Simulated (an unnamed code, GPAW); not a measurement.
# Work function of a 5-layer slab of Ba(100) at several levels

Aim: the work function of both faces of a 5-layer slab of Ba(100), and its spread over functionals and bases.

Main program and level: GPAW 26.7.0 and the unnamed code; unnamed-code plane waves; slab in vacuum with a dipole correction, relaxation, in the first sound run; inputs show where later runs differ.

**1. The starting structure**

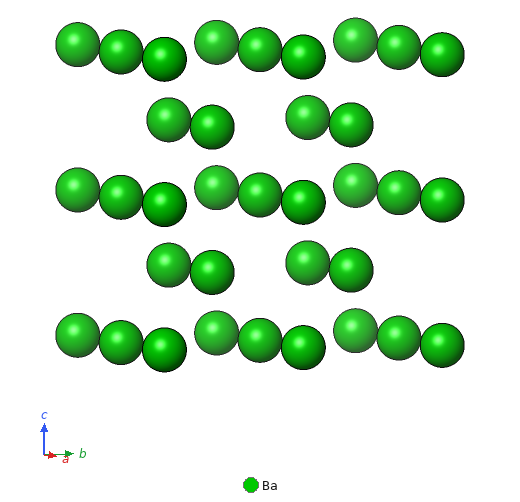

Start, viewed from the side, with the c axis up; barium green. 2×2×1 cells are drawn. Some periodic images of atoms are drawn too.

The cell holds 5 atoms: 5 Ba. Its edges and angles: a = 5.020 Å, b = 5.020 Å, c = 26.040 Å, α = 90.0°, β = 90.0°, γ = 90.0°. Vacuum lies along c.

**2. Relaxing the atoms**

Forces are removed first; all later runs use this geometry. The lowest 2 atoms are held at bulk positions and keep their forces.

input.yaml reads:

```yaml
crystal:
  lattice:
    - [5.02, 0.0, 0.0]
    - [0.0, 5.02, 0.0]
    - [0.0, 0.0, 26.04]
  atoms:
    - { symbol: Ba, position: [0.0, 0.0, 0.3072196621] }
    - { symbol: Ba, position: [0.5, 0.5, 0.403609831] }
    - { symbol: Ba, position: [0.0, 0.0, 0.5] }
    - { symbol: Ba, position: [0.5, 0.5, 0.596390169] }
    - { symbol: Ba, position: [0.0, 0.0, 0.6927803379] }
kpoints:
  mp_grid: { grid: [6, 6, 1] }
hamiltonian:
  xc: pbe
scf:
  occupations: { method: fermi_dirac, width: 0.1 }
efield:
  axis: 3
  dipole_correction: true
  ramp_width: 0.05
relax:
  f_tol: 0.02
  max_steps: 60
  constraints: [{ sites: [0, 1] }]
output:
  write_potential: true
  write_density: true
  volumetric_format: npy
```

Run with:

```sh
$ dft run input.yaml --threads 4 --pin off --max-ram 8192MiB --backend cpu --events-out ev --progress --plain --runs-dir out
```

Numbers of over 12 decimals in the logs are rounded to 6 here.

The log of the run:

```text
Engine: dft, aarch64-unknown-linux-gnu
Pseudopotentials: kind: paw
Pseudopotential: Ba, paw, valence charge 10, recommended cutoff 420 eV (normal), Ba.paw
Functional definition: PBE
  parameter kappa = 0.804
  parameter beta = 0.066725
  exchange = pbe_x(kappa = kappa, mu = beta*pi^2/3)
  correlation = pbe_c(beta = beta)
Crystal: 5 atoms, lattice volume = 656.218 Å³
Basis set: ecut = 420 eV, 12859 PW (Γ), exchange–correlation on 72×72×360 points (8 copies of the dense FFT grid, shifted against one another)
Bands: 30, of which v1, the nominal top of the filled ones, is band 25 counted from 1 (24 counted from 0)
Symmetry: 8 space group operations
k-points: 10 of 36
Non-local potential: Ba, projectors of the file, l = 0: 3, l = 1: 2, l = 2: 2, l = 3: 2
PAW form: soft (Blöchl's): semilocal exchange-correlation on the pseudo side does not see the compensation charge
PAW one-centre angular grid: Ba, 194 points (default); XC on 64 Gauss nodes
Initial density: superposition of atomic densities (neutral atoms: chi_scale 0, normalization atom), corrected by the library's trained network
Initial wavefunctions: pseudopotential atomic-orbital guess
Functional: x = pbe(κ = 0.804, μ = 0.219515), c = pbe(β = 0.066725)
SCF iter   1: F=—  HF=-29746.804144 eV  |F-HF|=—  |Δ(HF+E_count)|=         —  Δρ=9.07e-4  dr2=5.78e-2  ethr=1.77e-3  p=0.000 e·Å  D=3.23e-14 V/Å  ΔV_dip=-0.00 eV  dr2_dipole=1.40e-9  V_vac-E_F(+/−)=2.31/2.31 eV  ⟨swp⟩=14.9  Hψ=4972  notcnv=0
efield: sawtooth ramp at fractional position 0.9750 (placed from the atoms, in the widest stretch of the axis that holds none; the zero of the levels goes with the place), width 0.0500; the density the first Hamiltonian is built on has a dipole p = 0.000 e·Å; the dipole correction subtracts the counter field D = 3.23e-14 V/Å, which shifts the + side's vacuum level by -0.00 eV against the − side's; the planar-averaged density in the ramp window peaks in size at 4.3e-5 e/Å³
automatic band count: the SCF goes on with 35 bands, as 30 were too few: the levels above may hold too much charge
preconditioner: auto → LDOS  [metal: Δε(μ)=0.067 eV  Ē_g=1.546 eV  σ=0.100 eV  W_gap=0.16  n_scr=62 (ndim 8)  ℏωp=4.6 eV  f_vac=0.429  D(μ)=8.65/eV (n_scr^D=40)  β→1.0]
SCF iter   2: F=—  HF=-29746.802350 eV  |F-HF|=—  |Δ(HF+E_count)|=   1.79e-3  Δρ=3.71e-4  dr2=4.59e-3  ethr=1.16e-4  p=-0.000 e·Å  D=-3.45e-7 V/Å  ΔV_dip=0.00 eV  dr2_dipole=2.74e-10  V_vac-E_F(+/−)=2.35/2.35 eV  ⟨swp⟩=1.9  Hψ=442  notcnv=0
SCF iter   3: F=—  HF=-29746.802823 eV  |F-HF|=—  |Δ(HF+E_count)|=   4.74e-4  Δρ=1.31e-4  dr2=3.30e-4  ethr=9.17e-6  p=0.000 e·Å  D=3.50e-6 V/Å  ΔV_dip=-0.00 eV  dr2_dipole=3.39e-9  V_vac-E_F(+/−)=2.36/2.36 eV  ⟨swp⟩=2.7  Hψ=620  notcnv=0
SCF iter   4: F=—  HF=-29746.802828 eV  |F-HF|=—  |Δ(HF+E_count)|=   4.87e-6  Δρ=7.86e-5  dr2=9.33e-5  ethr=6.60e-7  p=0.000 e·Å  D=1.81e-6 V/Å  ΔV_dip=-0.00 eV  dr2_dipole=1.17e-11  V_vac-E_F(+/−)=2.37/2.37 eV  ⟨swp⟩=2.0  Hψ=575  notcnv=0
iter 5 did not close the SCF: its close was put off for the readings that it lacked (scf_convergence_deferred on its scf_iter line)
SCF iter   5: F=-29746.802810 eV  HF=-29746.802815 eV  |F-HF|=5.14e-6  |Δ(HF+E_count)|=   1.31e-5  Δρ=2.24e-5  dr2=9.66e-6  ethr=1.87e-7  p=0.000 e·Å  D=7.18e-7 V/Å  ΔV_dip=-0.00 eV  dr2_dipole=2.35e-10  V_vac-E_F(+/−)=2.37/2.37 eV  ⟨swp⟩=2.1  Hψ=559  notcnv=0
SCF iter   6: F=-29746.802814 eV  HF=-29746.802814 eV  |F-HF|=2.31e-7  |Δ(HF+E_count)|=   8.91e-7  Δρ=5.60e-6  dr2=5.47e-7  ethr=1.93e-8  p=-0.000 e·Å  D=-3.49e-8 V/Å  ΔV_dip=0.00 eV  dr2_dipole=7.68e-13  V_vac-E_F(+/−)=2.37/2.37 eV  ⟨swp⟩=10.6  Hψ=3204  notcnv=0
SCF 1 converged in 6 iterations: F = -29746.802814 eV  dr2 = 5.47e-7
  greatest PAW one-centre occupation: 0.959 electrons in one spin orbital (limit 2), on the Ba atom at site 0 (counted from 0), in its partial waves of l = 0
relax step   1: F+E_penalty+E_count = -29746.80281391 eV  Δ(F+E_penalty+E_count) = +0.000e0 eV  max|allowed force component| = 1.028e-1 eV/Å  Δτ_max = 0.0000 Å  (6 SCF iters, dr2 threshold 1.00e-5 eV, accepted)
Bands: 35, of which v1, the nominal top of the filled ones, is band 25 counted from 1 (24 counted from 0)
Initial density: handed on by an earlier stage of this run
Initial wavefunctions: those handed on with the density
iter 1 solved again at ethr=5.88e-5 eV; its pass at ethr=3.10e-3 eV (dr2=2.94e-2 eV) is discarded
SCF iter   1: F=—  HF=-29746.806550 eV  |F-HF|=—  |Δ(HF+E_count)|=         —  Δρ=3.30e-4  dr2=2.73e-2  ethr=5.88e-5  p=-0.000 e·Å  D=-3.46e-8 V/Å  ΔV_dip=0.00 eV  dr2_dipole=9.88e-3  V_vac-E_F(+/−)=2.37/2.37 eV  ⟨swp⟩=1.8  Hψ=1074  notcnv=0
efield: sawtooth ramp at fractional position 0.9750 (handed on by an earlier solve), width 0.0500; the density the first Hamiltonian is built on has a dipole p = -0.000 e·Å; the dipole correction subtracts the counter field D = -3.46e-8 V/Å, which shifts the + side's vacuum level by +0.00 eV against the − side's; the planar-averaged density in the ramp window peaks in size at 4.8e-6 e/Å³
preconditioner: auto → LDOS  [metal: Δε(μ)=0.067 eV  Ē_g=1.542 eV  σ=0.100 eV  W_gap=0.16  n_scr=62 (ndim 8)  ℏωp=4.6 eV  f_vac=0.427  D(μ)=8.45/eV (n_scr^D=40)  β→1.0]
SCF iter   2: F=—  HF=-29746.805630 eV  |F-HF|=—  |Δ(HF+E_count)|=   9.20e-4  Δρ=8.07e-5  dr2=2.70e-4  ethr=5.46e-5  p=0.001 e·Å  D=2.00e-4 V/Å  ΔV_dip=-0.01 eV  dr2_dipole=3.78e-5  V_vac-E_F(+/−)=2.36/2.37 eV  ⟨swp⟩=1.0  Hψ=350  notcnv=0
SCF iter   3: F=—  HF=-29746.805725 eV  |F-HF|=—  |Δ(HF+E_count)|=   9.48e-5  Δρ=2.76e-5  dr2=1.98e-5  ethr=5.40e-7  p=0.001 e·Å  D=1.45e-4 V/Å  ΔV_dip=-0.00 eV  dr2_dipole=4.92e-8  V_vac-E_F(+/−)=2.36/2.37 eV  ⟨swp⟩=2.3  Hψ=485  notcnv=0
SCF iter   4: F=—  HF=-29746.805726 eV  |F-HF|=—  |Δ(HF+E_count)|=   1.10e-6  Δρ=1.26e-5  dr2=3.38e-6  ethr=3.96e-8  p=0.000 e·Å  D=1.34e-4 V/Å  ΔV_dip=-0.00 eV  dr2_dipole=5.77e-8  V_vac-E_F(+/−)=2.36/2.37 eV  ⟨swp⟩=2.1  Hψ=506  notcnv=0
SCF iter   5: F=-29746.805726 eV  HF=-29746.805726 eV  |F-HF|=7.19e-8  |Δ(HF+E_count)|=   2.77e-7  Δρ=3.54e-6  dr2=1.72e-7  ethr=1.32e-9  p=0.001 e·Å  D=1.39e-4 V/Å  ΔV_dip=-0.00 eV  dr2_dipole=3.39e-10  V_vac-E_F(+/−)=2.36/2.37 eV  ⟨swp⟩=11.8  Hψ=3195  notcnv=0
SCF 2 converged in 5 iterations: F = -29746.805726 eV  dr2 = 1.72e-7
relax step   2: F+E_penalty+E_count = -29746.80572573 eV  Δ(F+E_penalty+E_count) = -2.912e-3 eV  max|allowed force component| = 6.747e-2 eV/Å  Δτ_max = 0.0331 Å  (5 SCF iters, dr2 threshold 6.60e-7 eV, accepted)
iter 1 solved again at ethr=4.18e-4 eV; its pass at ethr=3.10e-3 eV (dr2=2.09e-1 eV) is discarded
SCF iter   1: F=—  HF=-29746.814698 eV  |F-HF|=—  |Δ(HF+E_count)|=         —  Δρ=8.55e-4  dr2=2.05e-1  ethr=4.18e-4  p=0.001 e·Å  D=1.39e-4 V/Å  ΔV_dip=-0.00 eV  dr2_dipole=8.08e-2  V_vac-E_F(+/−)=2.36/2.36 eV  ⟨swp⟩=1.0  Hψ=1405  notcnv=0
efield: sawtooth ramp at fractional position 0.9750 (handed on by an earlier solve), width 0.0500; the density the first Hamiltonian is built on has a dipole p = 0.001 e·Å; the dipole correction subtracts the counter field D = 1.39e-4 V/Å, which shifts the + side's vacuum level by -0.00 eV against the − side's; the planar-averaged density in the ramp window peaks in size at 4.9e-6 e/Å³
preconditioner: auto → LDOS  [metal: Δε(μ)=0.086 eV  Ē_g=1.543 eV  σ=0.100 eV  W_gap=0.21  n_scr=62 (ndim 8)  ℏωp=4.6 eV  f_vac=0.426  D(μ)=8.35/eV (n_scr^D=40)  β→1.0]
SCF iter   2: F=—  HF=-29746.808222 eV  |F-HF|=—  |Δ(HF+E_count)|=   6.48e-3  Δρ=1.94e-4  dr2=1.65e-3  ethr=4.10e-4  p=0.001 e·Å  D=2.86e-4 V/Å  ΔV_dip=-0.01 eV  dr2_dipole=2.97e-4  V_vac-E_F(+/−)=2.36/2.37 eV  ⟨swp⟩=1.0  Hψ=350  notcnv=0
SCF iter   3: F=—  HF=-29746.808453 eV  |F-HF|=—  |Δ(HF+E_count)|=   2.31e-4  Δρ=6.66e-5  dr2=1.09e-4  ethr=3.30e-6  p=0.001 e·Å  D=3.70e-4 V/Å  ΔV_dip=-0.01 eV  dr2_dipole=7.07e-8  V_vac-E_F(+/−)=2.36/2.37 eV  ⟨swp⟩=2.6  Hψ=493  notcnv=0
SCF iter   4: F=—  HF=-29746.808458 eV  |F-HF|=—  |Δ(HF+E_count)|=   5.03e-6  Δρ=2.99e-5  dr2=1.99e-5  ethr=2.18e-7  p=0.002 e·Å  D=4.27e-4 V/Å  ΔV_dip=-0.01 eV  dr2_dipole=1.53e-7  V_vac-E_F(+/−)=2.36/2.37 eV  ⟨swp⟩=2.4  Hψ=599  notcnv=0
SCF iter   5: F=—  HF=-29746.808505 eV  |F-HF|=—  |Δ(HF+E_count)|=   4.66e-5  Δρ=9.31e-6  dr2=1.23e-6  ethr=3.99e-8  p=0.002 e·Å  D=5.05e-4 V/Å  ΔV_dip=-0.01 eV  dr2_dipole=3.29e-8  V_vac-E_F(+/−)=2.36/2.37 eV  ⟨swp⟩=2.1  Hψ=529  notcnv=0
SCF iter   6: F=—  HF=-29746.808505 eV  |F-HF|=—  |Δ(HF+E_count)|=   2.83e-8  Δρ=1.93e-6  dr2=1.11e-7  ethr=2.00e-10  p=0.002 e·Å  D=5.10e-4 V/Å  ΔV_dip=-0.01 eV  dr2_dipole=4.83e-13  V_vac-E_F(+/−)=2.36/2.37 eV  ⟨swp⟩=11.4  Hψ=2991  notcnv=0
SCF iter   7: F=-29746.808505 eV  HF=-29746.808505 eV  |F-HF|=2.69e-9  |Δ(HF+E_count)|=   4.13e-9  Δρ=6.10e-7  dr2=6.97e-9  ethr=2.00e-10  p=0.002 e·Å  D=5.11e-4 V/Å  ΔV_dip=-0.01 eV  dr2_dipole=3.67e-11  V_vac-E_F(+/−)=2.36/2.37 eV  ⟨swp⟩=10.2  Hψ=2389  notcnv=0
SCF 3 converged in 7 iterations: F = -29746.808505 eV  dr2 = 6.97e-9
relax step   3: F+E_penalty+E_count = -29746.80850459 eV  Δ(F+E_penalty+E_count) = -2.779e-3 eV  max|allowed force component| = 5.317e-3 eV/Å  Δτ_max = 0.0692 Å  (7 SCF iters, accepted)
NSCF: frozen V_eff on 10 k-points
the band table was solved once a step of the walk had ended and its energy, with any forces and stress, was formed, with the checks that follow a solve (1767 applications of the Hamiltonian). They found nothing against the state; the energy, forces and stress were not computed again (output.eigenvalues in the input reference)
WARN: The output density's exchange-correlation potential varies sharply where the density is thin. Do not read a vacuum level from v_tot or v_xc, or from such a field of the output density. On a cell that repeats whose density bears no net charge and no dipole along the vacuum's axis use v_es (v_loc + v_h of the components); under efield.dipole_correction with no amplitude use v_es + v_field, which holds any externa [...]
SCF converged after 7 iterations
Free energy (F): -29746.808505 eV
Harris-Foulkes:  -29746.808505 eV  (|F-HF|=2.69e-9)
Internal energy: -29746.522114 eV  (E = F + TS)
E sigma→0 (E₀):  -29746.665309 eV
Entropy (-TS):   -0.286390 eV (-57.278 meV/atom)
Fermi energy:    1.670159 eV
Dipole field:    D = 0.000506 V/Å  (p = 0.001836 e·Å, saw-weighted, corrected)
Work function:   Φ+ = 2.3571 eV   Φ− = 2.3703 eV
Levels:          The Fermi level and band energies are counted from a zero that moves with the ramp; work functions are not
--- Per-component energies (eV) ---
  E_band       = -642.020993
  E_kinetic    = 829.385136
  E_local      = -12636.074215  (includes V_loc(G=0)·N_el)
  E_nonlocal   = 285.174789
  E_hartree    = 5861.623916
  E_xc         = -830.472803
  E_vxc        = -665.035240  (∫ρ·V_xc dr)
  E_paw        = -26128.992108  (= ΣΔE_a)
  E_vpaw       = -178.721290  (= ΣTr[D̂ρ^β])
  E_aug_tail   = -0.000009  (compensation charges beyond the density's cutoff)
  E_efield     = 0.000000  (sawtooth field / dipole correction)
  E_vefield    = 0.000719  (∫n·V_field dr)
  E_ewald      = 2872.833180
  E_smearing   = -0.286390  (= −TS)
  E_closure    = 0.000000  (closes the sum)
  Σ components = -29746.808505   (vs F -29746.808505, Δ=0.00e0)
--- Forces (eV/Å), atoms counted from 1 ---
  atom   1  Ba     0.00000000     0.00000000    -0.07359743
  atom   2  Ba     0.00000000     0.00000000     0.07461043
  atom   3  Ba    -0.00000000     0.00000000     0.00123996
  atom   4  Ba     0.00000000     0.00000000     0.00306345
  atom   5  Ba     0.00000000     0.00000000    -0.00531726
  max |Σ_I F_I| component: 8.46e-7 eV/Å
--- Band table (eV; the first three rows and the last of 10) ---
  k-point 0: bands = [... 21 lower, -0.3135, 0.4731, 1.1702, 1.2437, 1.2518, 1.6254, 2.2357, 2.3663, ... 6 higher]
  k-point 1: bands = [... 21 lower, -0.1100, 0.6117, 1.2482, 1.3442, 1.4222, 1.7378, 2.2020, 2.4070, ... 6 higher]
  k-point 2: bands = [... 21 lower, 0.3923, 0.8320, 1.1902, 1.3919, 1.7413, 2.0533, 2.2592, 2.4398, ... 6 higher]
  k-point 9: bands = [... 21 lower, 1.0111, 1.5230, 1.6290, 1.9974, 2.0634, 2.0634, 2.1711, 2.1711, ... 6 higher]
--- Relaxed structure (3 steps of the walk, 3 accepted, 0 SCFs on fresh bases) ---
  F+E_penalty+E_count = -29746.80850459 eV   max|allowed force component| = 5.317e-3 eV/Å
  atoms:
    - { symbol: Ba, position: [0.0, 0.0, 0.307220] }
    - { symbol: Ba, position: [0.5, 0.5, 0.403610] }
    - { symbol: Ba, position: [0, 0.0, 0.497753] }
    - { symbol: Ba, position: [0.5, 0.5, 0.592462] }
    - { symbol: Ba, position: [0, 0.0, 0.693507] }
```

The job ended after 19 s (4 threads of Arm Neoverse V1, shared host; peak memory 0.93 GiB).

Relaxation path:

| step | energy less that of the first step (eV) | largest force component (eV/Å) |
| --- | --- | --- |
| 1 | 0.0000 | 0.1028 |
| 2 | -0.0029 | 0.0675 |
| 3 | -0.0057 | 0.0053 |

The run keeps the 8 symmetry operations that it works with, so distortions that break them were not tested.

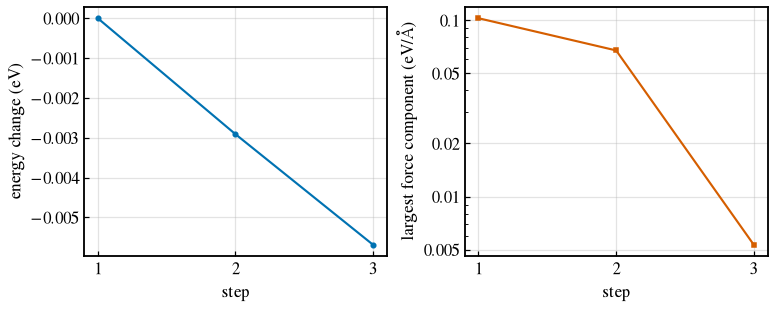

Energy and largest force along the relaxation.

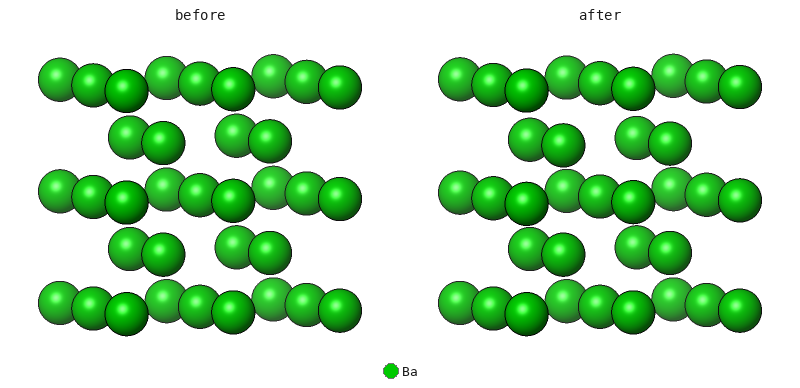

The structure before and after the relaxation, drawn at the same scale.

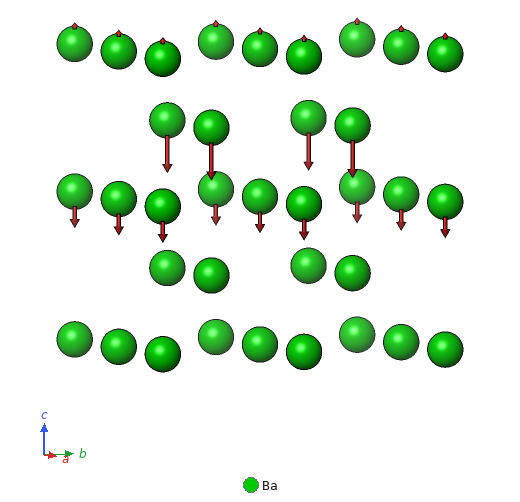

Displacements in the relaxation, exaggerated; the longest in the cell stands for 0.10 Å. 2×2×1 cells are drawn. Some periodic images of atoms are drawn too.

The atoms that moved most (Å):

| atom | dx | dy | dz | length |
| --- | --- | --- | --- | --- |
| Ba4 | 0.000 | 0.000 | -0.102 | 0.102 |
| Ba3 | 0.000 | 0.000 | -0.059 | 0.059 |
| Ba5 | 0.000 | 0.000 | 0.019 | 0.019 |

The relaxed structure:

```cif
data_structure
_symmetry_space_group_name_H-M 'P 1'
_symmetry_Int_Tables_number 1
_cell_length_a 5.0200
_cell_length_b 5.0200
_cell_length_c 26.0400
_cell_angle_alpha 90.000
_cell_angle_beta 90.000
_cell_angle_gamma 90.000
_cell_volume 656.22
loop_
_atom_site_label
_atom_site_type_symbol
_atom_site_fract_x
_atom_site_fract_y
_atom_site_fract_z
_atom_site_occupancy
Ba1 Ba 0.00000 0.00000 0.30722 1
Ba2 Ba 0.50000 0.50000 0.40361 1
Ba3 Ba 0.00000 0.00000 0.49775 1
Ba4 Ba 0.50000 0.50000 0.59246 1
Ba5 Ba 0.00000 0.00000 0.69351 1
```

Numbers from this step:

```
free energy             : -29746.8085 eV
smearing term TS        : 0.2864 eV
symmetry operations     : 8
upper work function     : 2.357 eV
lower work function     : 2.370 eV
dipole along the normal : 0.001836 e·Å
dipole field            : 5.06e-4 V/Å
vacuum level above      : 4.027 eV
vacuum level below      : 4.040 eV
```

The electrostatic potential energy of an electron (with the applied field's), less the Fermi level, planar mean oscillates, so the rows of the table below give means over windows of 2.46 Å about each position, cut where the curve ends. Its maxima inside the range that stand out by 2 % of the span (Å: eV): 9.3: -0.628, 11.7: -0.753, 14.2: -0.733, 16.8: -0.269. Its minima: 8.0: -5.31, 10.6: -4.83, 13.0: -4.96, 15.5: -4.83, 18.1: -5.33.

Electrostatic potential energy of an electron (with the applied field's), less the Fermi level, planar mean against z; means over each step:

```
z (Å)  electrostatic potential energy of an electron (with the applied field's), less the Fermi level, planar mean (eV)
 1.23                                                                                                              2.37
 3.69                                                                                                              2.35
 6.15                                                                                                              1.01
 8.61                                                                                                             -3.09
11.07                                                                                                             -2.95
13.53                                                                                                             -3.01
15.99                                                                                                             -2.68
18.45                                                                                                             -2.72
20.91                                                                                                              2.09
23.37                                                                                                              2.35
25.83                                                                                                              2.36
```

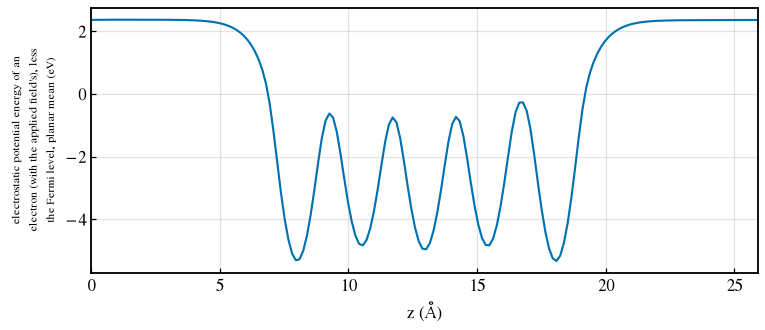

Electrostatic potential energy of an electron (with the applied field's), less the Fermi level, planar mean, plotted against z.

The valence density, planar mean oscillates, so the rows of the table below give means over windows of 2.46 Å about each position, cut where the curve ends. Its maxima inside the range that stand out by 2 % of the span (Å: e/Å³): 8.1: 0.213, 10.6: 0.220, 13.0: 0.219, 15.5: 0.218, 17.9: 0.212. Its minima: 9.3: 0.0731, 11.7: 0.0771, 14.2: 0.0756, 16.8: 0.0635.

Table of valence density, planar mean by z; means over each step:

| z (Å) | valence density, planar mean (e/Å³) |
| --- | --- |
| 1.23 | 5.2e-6 |
| 3.69 | 3.7e-4 |
| 6.15 | 0.0303 |
| 8.61 | 0.155 |
| 11.07 | 0.162 |
| 13.53 | 0.161 |
| 15.99 | 0.153 |
| 18.45 | 0.141 |
| 20.91 | 0.00363 |
| 23.37 | 7.1e-5 |
| 25.83 | 1.5e-6 |

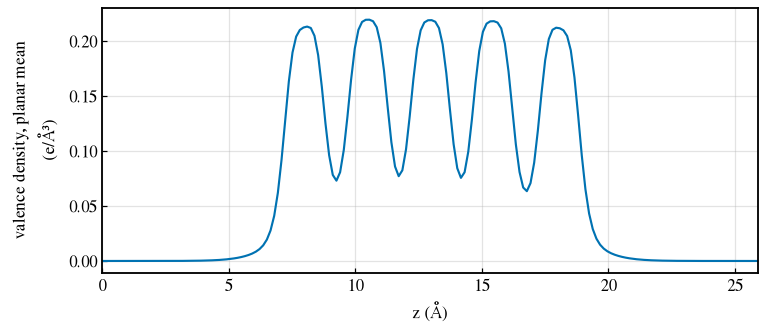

Valence density, planar mean, plotted against z.

The relaxation lowered the energy of the cell by 0.00569 eV.

[end of part 1 of 3]

[Logs are printed without paths, hosts, clocks, repeated set-up lines and the standing remarks that a program may print on its own settings, such as how far it seeks lower states.]

[Hosts, paths, dates, database ids (printed as entryN), source tags and the programs' standing remarks are cut or masked in the printed files.]
